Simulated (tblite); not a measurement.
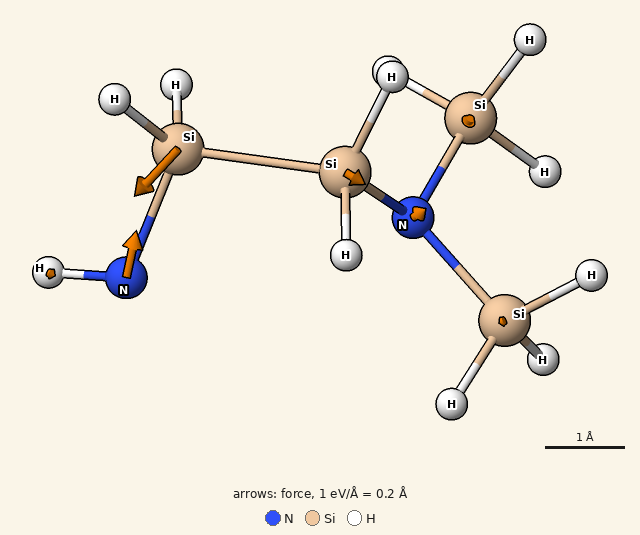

Starting geometry of Si4N2H11 (multiplicity 2) with the computed forces as orange arrows. A ball-and-stick model, seen at a tilt.

The calculation used GFN2-xTB geometry optimisation, gas phase in tblite 0.8.0. 

> Is this structure relaxed? If not, where do the atoms go?

It isn't relaxed: the largest force vector, on a Si atom, is 4.51 eV/Å. The final displacements have little in common with the starting forces (cosine between the two patterns 0.13). After 245 geometry steps the energy has fallen by 1.281 eV. The largest move after the best rigid fit is that of an H atom, 2.11 Å. By element the largest moves are H 2.11 Å, N 0.65 Å, Si 0.62 Å. Some distances before and after: Si–Si 2.218 → 2.388 Å, N–Si 1.807 → 1.638 Å, N–Si 1.766 → 1.727 Å, N–Si 1.772 → 1.749 Å. Bond angles that change, for instance: N–Si–H 110.3° → 127.9°, Si–Si–H 113.9° → 99.9°, Si–N–H 110.4° → 123.7°. Among other motions, groups turn about N–Si by about 90°.

Cost: the GFN2-xTB geometry optimisation behind this (17 atoms in its input) needed 1.9 s (wall time) on one thread of Arm Neoverse V2, with a peak memory of 0.18 GiB. The host was shared, so the time is rough.
